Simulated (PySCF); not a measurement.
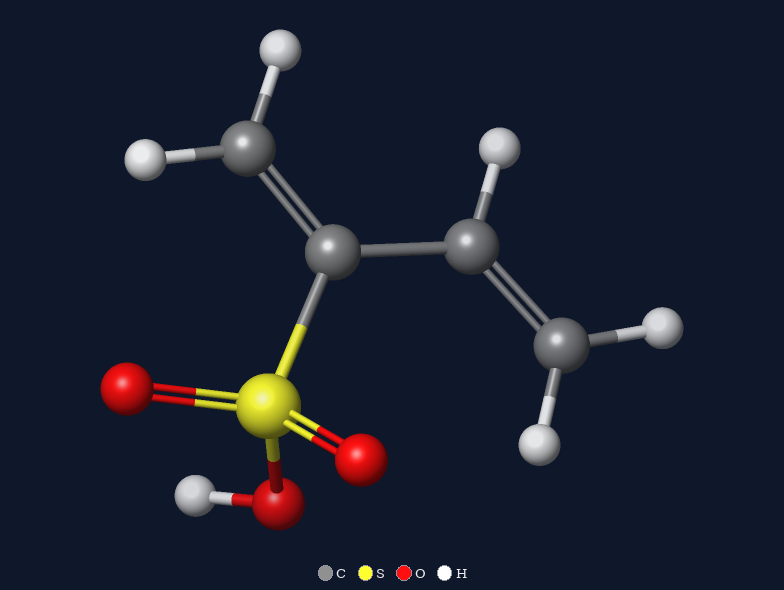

Simulated data, not a measurement (program: PySCF).

Rendered structure (ball-and-stick style). Double and triple bonds are drawn as two and three sticks.

**Count the atoms of each element.**

C₄H₆O₃S, 14 atoms: 4 carbon, 6 hydrogen, 3 oxygen and 1 sulfur.

**Name functional groups in it.**

Among them: alkene.

**Count the bonded pairs by element.**

5 C–H, 3 C–C, 3 O–S, 1 C–S, 1 O–H.

**Write the SMILES.**

C=CC(=C)S(=O)(=O)O

**Describe its rings.**

It has no ring.

Timing: the PBE0-D3(BJ)/def2-SVP geometry optimisation behind this (14 atoms in its input) took 3 min on one thread (processor not recorded).
